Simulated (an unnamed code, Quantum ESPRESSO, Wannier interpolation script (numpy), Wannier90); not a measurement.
# 1T TaS2 monolayer: Hall conductivities by two programs, part 2 of 2

The same cell of 1T TaS2 monolayer goes through two programs. Which numbers are robust?

unnamed code, and Quantum ESPRESSO with Wannier90; PBE, plane waves, spinors with spin–orbit coupling; Wannier interpolation.

So far. Step 7 (Sums over the zone): The model follows the run's bands within 1.5 eV of the Fermi energy to 27 meV r.m.s. and 120 meV at worst, inside the 50 and 400 meV that were set as limits. Step 7 (Sums over the zone): On the meshes from coarse to fine the spin Hall component z:xy at 100 K reads -0.122, -0.108 and -0.110 (hbar/e) e²/h. The value is small, and the last step changes it by about 0.003.

### 8. Self-consistent run, Quantum ESPRESSO

Level of this step: PBE plane-wave DFT on spinors with spin-orbit coupling, PseudoDojo norm-conserving fully relativistic potentials (Quantum ESPRESSO).

The second program starts from the same cell.

scf.in reads:

```
&control
  calculation = 'scf', prefix = 'w', outdir = './tmp', pseudo_dir = './pseudo'
/
&system
  ibrav = 0, nat = 3, ntyp = 2
  ecutwfc = 59
  occupations = 'smearing', smearing = 'fd', degauss = 0.003675
  nbnd = 39
  noncolin = .true., lspinorb = .true.
/
&electrons
  conv_thr = 1e-09, mixing_beta = 0.1, mixing_mode = 'plain', electron_maxstep = 100
/
CELL_PARAMETERS angstrom
 3.38219653 0.00000000 0.00000000
 -1.69109827 2.92906812 -0.00000000
 0.00000000 -0.00000000 16.17000000
ATOMIC_SPECIES
 Ta 1.0 Ta.upf
 S 1.0 S.upf
ATOMIC_POSITIONS crystal
 Ta 0.00000000 -0.00000000 0.50000000
 S 0.33333333 0.66666667 0.59475214
 S 0.66666667 0.33333333 0.40524786
K_POINTS automatic
 7 7 1 0 0 0
```

Command:

```console
OMP_NUM_THREADS=1 mpirun -n 4 pw.x -nk 4 -in scf.in > scf.out
```

The log of the run:

```text
[excerpt: banner, timings and solver notes left out]
Program PWSCF v.7.5 starts
     bravais-lattice index     =            0
     lattice parameter (alat)  =       6.3914  a.u.
     unit-cell volume          =    1081.0230 (a.u.)^3
     number of atoms/cell      =            3
     number of atomic types    =            2
     number of electrons       =        25.00
     number of Kohn-Sham states=           39
[...]
Called by electrons:
     Called by c_bands:
     Called by *egterg:
     Called by h_psi:
     General routines
     Parallel routines
=------------------------------------------------------------------------------=
   JOB DONE.
=------------------------------------------------------------------------------=
=------------------------------------------------------------------------------=
   JOB DONE.
=------------------------------------------------------------------------------=
[key lines of the parts left out:]
!    total energy              =    -174.83784661 Ry
the Fermi energy is     0.5443 ev
convergence has been achieved in  16 iterations
```

Numbers from this step:

| Property | Result |
| --- | --- |
| Fermi energy | 0.5443 eV |

The run, held to time reversal, converged; its Fermi energy lies at 0.54 eV on this program's zero.

### 9. Non-self-consistent run

This interface needs every point of a uniform mesh, without symmetry, and many empty states for the outer window.

nscf.in reads:

```
&control
  calculation = 'nscf', prefix = 'w', outdir = './tmp', pseudo_dir = './pseudo', verbosity = 'low'
/
&system
  ibrav = 0, nat = 3, ntyp = 2
  ecutwfc = 59
  occupations = 'smearing', smearing = 'fd', degauss = 0.003675
  nbnd = 102
  noncolin = .true., lspinorb = .true.
  nosym = .true., noinv = .true.
/
&electrons
  conv_thr = 1e-09, mixing_beta = 0.1, mixing_mode = 'plain', electron_maxstep = 100, diago_full_acc = .true.
/
CELL_PARAMETERS angstrom
 3.38219653 0.00000000 0.00000000
 -1.69109827 2.92906812 -0.00000000
 0.00000000 -0.00000000 16.17000000
ATOMIC_SPECIES
 Ta 1.0 Ta.upf
 S 1.0 S.upf
ATOMIC_POSITIONS crystal
 Ta 0.00000000 -0.00000000 0.50000000
 S 0.33333333 0.66666667 0.59475214
 S 0.66666667 0.33333333 0.40524786
K_POINTS crystal
25
 0.0000000000 0.0000000000 0.0000000000 0.04000000
 0.0000000000 0.2000000000 0.0000000000 0.04000000
 0.0000000000 0.4000000000 0.0000000000 0.04000000
 ... (the rest of the uniform mesh)
```

Command:

```console
OMP_NUM_THREADS=1 mpirun -n 4 pw.x -nk 4 -in nscf.in > nscf.out
```

The log of the run:

```text
[excerpt: banner, timings and solver notes left out]
[banner, memory and clock lines left out]
     bravais-lattice index     =            0
     lattice parameter (alat)  =       6.3914  a.u.
     unit-cell volume          =    1081.0230 (a.u.)^3
     number of atoms/cell      =            3
     number of atomic types    =            2
     number of electrons       =        25.00
     number of Kohn-Sham states=          102
     kinetic-energy cutoff     =      59.0000  Ry
     charge density cutoff     =     236.0000  Ry
[...]
14.5624  14.5624  14.7162  14.7162  15.1952  15.1952  15.5597  15.5597
    15.6808  15.6808  15.7084  15.7084  16.2362  16.2362  17.0100  17.0100
    17.7958  17.7958  18.0161  18.0161  18.7427  18.7427  19.2809  19.2809
    19.4296  19.4296  19.9334  19.9334  19.9473  19.9473  20.5921  20.5921
    20.7571  20.7571  22.2005  22.2005  22.3808  22.3808
     the Fermi energy is     0.5495 ev
     (compare with:     0.5443 eV, computed in scf)
     XML data file, pseudopotentials, collected wavefunctions
```

### 10. The interface to Wannier90

Overlaps between neighbouring points give spreads and the position operator; the spin matrices serve the spin current.

pw2wan.in reads:

```
&inputpp
  outdir = './tmp', prefix = 'w', seedname = 'w'
  write_mmn = .true., write_amn = .true., write_spn = .true., spn_formatted = .true.
/
```

Command:

```console
OMP_NUM_THREADS=1 mpirun -n 4 pw2wannier90.x -in pw2wan.in > pw2wannier90.out
```

The log of the run:

```text
[excerpt: banner, timings and solver notes left out]
[banner, memory and clock lines left out]
     Reading nscf_save data
     ./tmp/w.save/
     IMPORTANT: XC functional enforced from input :
     Exchange-correlation= PBE
                           (   1   4   3   4   0   0   0)
     Any further DFT definition will be discarded
     Please, verify this is what you really want
     Reading collected, re-writing distributed wavefunctions
      Spin CASE ( non-collinear )
  Wannier mode is: standalone
  -----------------
  *** Reading nnkp
  -----------------
[...]
0.000000    0.000000    2.390458  2  1  1    1.000000
[... cut ...]
  *** Compute  A projections
  Number of local k points =       25
  AMN calculated
  ---------------
  *** Compute  M
  ---------------
  Number of local k points =       25
  MMN calculated
  ------------------
  *** Compute  Spin
  ------------------
  Number of local k points =       25
  SPIN calculated
  *** Orbital terms are not computed
  *** SHC terms are not computed
  ----------------
  *** Write bands
  ----------------
  *** Plot info is not printed
  *** Parity info is not printed
  ------------
  *** Stop pp
  ------------
     Internal routines:
     Internal routines:
```

### 11. Wannier90

The subspace is chosen for smoothness across the zone with the frozen states kept; with no localisation steps the functions are the projections of the trial orbitals on that subspace.

w.win reads:

```
num_wann = 28
num_bands = 94
exclude_bands = 1-8
dis_win_max = 21.36
dis_froz_max = 3.54
dis_num_iter = 100
dis_conv_tol = 1e-7
dis_mix_ratio = 0.8
num_iter = 0
conv_tol = 1e-6
conv_window = 4
num_print_cycles = 50
guiding_centres = true
spinors = true
spn_formatted = true
write_u_matrices = true
begin projections
f=0.000000,-0.000000,0.500000:s;d
f=0.333333,0.666667,0.594752:s;p
f=0.666667,0.333333,0.405248:s;p
end projections
begin unit_cell_cart
ang
 3.38219653 0.00000000 0.00000000
 -1.69109827 2.92906812 -0.00000000
 0.00000000 -0.00000000 16.17000000
end unit_cell_cart
begin atoms_frac
Ta 0.00000000 -0.00000000 0.50000000
S 0.33333333 0.66666667 0.59475214
S 0.66666667 0.33333333 0.40524786
end atoms_frac
mp_grid = 5 5 1
begin kpoints
 0.0000000000 0.0000000000 0.0000000000
 0.0000000000 0.2000000000 0.0000000000
 0.0000000000 0.4000000000 0.0000000000
 ... (the rest of the uniform mesh)
end kpoints
```

Command:

```console
OMP_NUM_THREADS=1 mpirun -n 4 wannier90.x w > wannier90.out
```

The log of the run:

```text
[excerpt: banners, tables of k-points and intermediate centres left out]
                                    SYSTEM
                                    ------
                              Lattice Vectors (Ang)
                    a_1     3.382197   0.000000   0.000000
                    a_2    -1.691098   2.929068  -0.000000
                    a_3     0.000000  -0.000000  16.170000
                   Unit Cell Volume:     160.19108  (Ang^3)
                        Reciprocal-Space Vectors (Ang^-1)
                    b_1     1.857723   1.072557   0.000000
[...]
 All done: wannier90 exiting
```

Read from the output:

- gauge-invariant spread: 33.02 Å²
- diagonal spread: 0.02764 Å²
- off-diagonal spread: 9.433 Å²
- total spread: 42.48 Å²

Interpolated by postw90 (geninterp) along a path through the zone, the model misses the run's bands near the Fermi energy by 31 meV r.m.s. (110 meV at most).

### 12. Berry-phase sums

The same sums are made on Wannier90's model.

A script takes Wannier90's subspace and gauge as they are, with no iterations of its own, and reads the exact spin matrices. Pairs of states closer than 0.02 eV are damped in the spin and orbital sums (the key broadening serves the optics alone). Meshes are rounded to multiples of the Wannier mesh, and the results are averaged over the point group, which imposes its zeros and equalities. The cell holds 16.2 Å along the normal, vacuum included. Logs give S/cm of that cell; tables and results give the sheet's conductance, and components with a current or field along the normal have no meaning.

berry.in reads:

```
seed = w
model = wannier90
reduce_mesh = true
fermi_energy = 0.54434
temperature = 100
threads = 4
electrons = 17
meshes = 55 55 1  120 120 1  180 180 1
outer_window = -14.32 21.36
frozen_window = -14.32 3.54
broadening = 0.2
```

Command:

```console
python berry.py berry.in
```

The log of the run:

```text
Wannier interpolation of Berry-phase quantities

 bands 94, functions 28, k-points 25 (5 5 1), neighbours 8
 states in the outer window: 74 to 92; frozen: 22 to 22
 subspace: Omega_I = 33.0173 A^2 [...]; least singular value of the projections 2.69e-01; [...]; share on the trial orbitals 0.9685
 total spread 42.4778 A^2
   n      centre (A)                     spread (A^2)
   1    0.0000    0.0000    8.0850     2.6416
   2    0.0000    0.0000    8.0850     2.6416
   3    0.0000    0.0000    8.0850     1.9060
   4    0.0000    0.0000    8.0850     1.9060
   5    0.0000    0.0000    8.0850     1.3012
   6    0.0000    0.0000    8.0850     1.3012
[...]
sums are averaged over 24 operations of the point group (12 with time reversal)
 Fermi level of the model for 17 electrons at 100 K: 0.5450 eV (+1 meV from the typed one)
 model ready after 1 s

 anomalous Hall conductivity at the Fermi level (S/cm)
   mesh            T = 0: yz          zx          xy    |  T: yz          zx          xy       seconds   points summed
   55   55    1          0.0         0.0         0.0  |         0.0         0.0         0.0       0.9      3025
  120  120    1          0.0         0.0         0.0  |         0.0         0.0         0.0       0.5      1525
  180  180    1          0.0         0.0         0.0  |         0.0         0.0         0.0       0.9      3175
 mesh 55 55 1: spin Hall z:xy x:yz y:zx     -21.3      -9.6     -10.0; orbital      24.8      47.9      39.6; Nernst   0.000   0.000   0.000
 mesh 120 120 1: spin Hall z:xy x:yz y:zx     -21.2      -9.6     -10.0; orbital      24.7      47.9      39.9; Nernst   0.000   0.000   0.000
 mesh 180 180 1: spin Hall z:xy x:yz y:zx     -21.3      -9.6     -10.0; orbital      24.7      47.9      40.3; Nernst   0.000   0.000   0.000
 largest part removed by the averaging on the shifted mesh 55 55 1 (noise of model and mesh): ahc 0, shc 0, ohc 1

 at the Fermi level, T = 100 K: states below 17.000, density of states 1.514 /eV a cell
[...]
plasma energies xx yy zz (eV):    3.353    3.353    0.000
[...]
spin Hall conductivity ((hbar/e) S/cm); rows current, columns field
   x        -1.7        0.0        0.0
             0.0        1.7       -9.6
             0.0       10.0        0.0
   y         0.0        1.7        9.6
             1.7        0.0        0.0
           -10.0        0.0        0.0
   z         0.0      -21.3        0.0
            21.3        0.0        0.0
             0.0        0.0        0.0
 orbital (atom-centred) Hall conductivity ((hbar/e) S/cm); rows current, columns field
   x      -101.7        0.0        0.0
             0.0      101.7       47.9
             0.0      -40.3        0.0
   y         0.0      101.7      -47.9
           101.7        0.0        0.0
            40.3        0.0        0.0
   z         0.0       24.7        0.0
           -24.7        0.0        0.0
             0.0        0.0        0.0
[...]
done after 3 s
```

Elapsed: 3.7 s, on 4 threads; peak memory 0.19 GiB.

The model follows the run's bands within 1.5 eV of the Fermi energy to 31 meV r.m.s. and 110 meV at worst, inside the 50 and 400 meV that were set as limits.

On the meshes from coarse to fine the spin Hall component z:xy at 100 K reads -0.089, -0.088 and -0.089 (hbar/e) e²/h. The value is small.

### 13. The two chains compared

Potentials: PAW in the unnamed code, norm-conserving in Quantum ESPRESSO. Cutoffs 420 and 802.7 eV, self-consistent meshes 7×7×1 and 7×7×1, smearing 0.05 and 0.05 eV.

| quantity | unnamed code | Quantum ESPRESSO |
| --- | --- | --- |
| spin Hall conductivity ((hbar/e) e²/h) | -0.11 | -0.089 |
| miss along the path near the Fermi energy, r.m.s. (eV) | 0.02702 | 0.0311 |

The runs together. Spin Hall conductivity against shift of the Fermi energy, zero at the neutral filling; values in (hbar/e) e²/h:

| shift of the Fermi energy (eV) | unnamed code | Quantum ESPRESSO |
| --- | --- | --- |
| -1.4 | 0.174 | 0.167 |
| -1.2 | 0.207 | 0.229 |
| -1.0 | 0.27 | 0.275 |
| -0.8 | -0.026 | -0.04 |
| -0.6 | -0.082 | -0.0590 |
| -0.4 | -0.078 | -0.066 |
| -0.2 | -0.08 | -0.072 |
| 0.0 | -0.110 | -0.0890 |
| 0.2 | -0.036 | -0.103 |
| 0.4 | -0.15 | -0.145 |
| 0.6 | -0.170 | -0.203 |
| 0.8 | -0.334 | -0.286 |
| 1.0 | -0.355 | -0.295 |
| 1.2 | -0.267 | -0.313 |
| 1.4 | -0.0520 | 0.0330 |

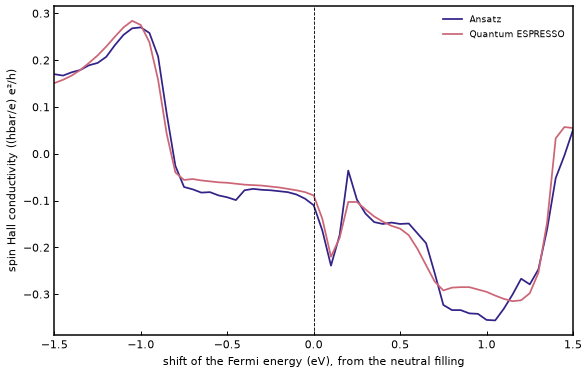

Spin Hall conductivity against shift of the Fermi energy.

### 14. Outcome

```
spin Hall conductivity, unnamed          : -0.11 (hbar/e) e²/h
spin Hall conductivity, Quantum ESPRESSO : -0.089 (hbar/e) e²/h
```

In words: The spin Hall conductivities, -0.11 and -0.089, differ by 19 % of the larger, more than the last mesh step of either sum. The cause can lie in the models or in the self-consistent states themselves; these runs don't tell which. In doubt for the unnamed code: the spin Hall value (on the coarsest mesh the averaging over the point group removed a part that isn't small against it). Over the scan the two curves (z:xy) lie furthest apart at a shift of 1.40 eV (-0.052 against 0.033), which is 24 % of the larger curve's peak. Both models are summed by one script on like meshes, so this tests the states and the Wannier functions, not the sum. The spin operators differ too: projected for the unnamed code, exact for Quantum ESPRESSO. The orbital Hall values in the logs, -0.017 and 0.103, use the same shells but different trial orbitals. Only the intrinsic part is computed; wherever there are carriers, scattering adds side-jump and skew parts of either sign.

[Logs and program files are shortened in this print: banners, set-up blocks, solver, clock and traceback lines can be left out without a mark of their own.]

[Logs are printed without paths, hosts, clocks, repeated set-up lines and the standing remarks that a program may print on its own settings, such as how far it seeks lower states.]

[Hosts, paths, dates, database ids (printed as entryN), source tags and the programs' standing remarks are cut or masked in the printed files.]

[Where a cell is said to come from a database of computed structures, the database is the Materials Project.]

[Lattice constants of own cells that a recipe calls measured were typed without a cited source.]
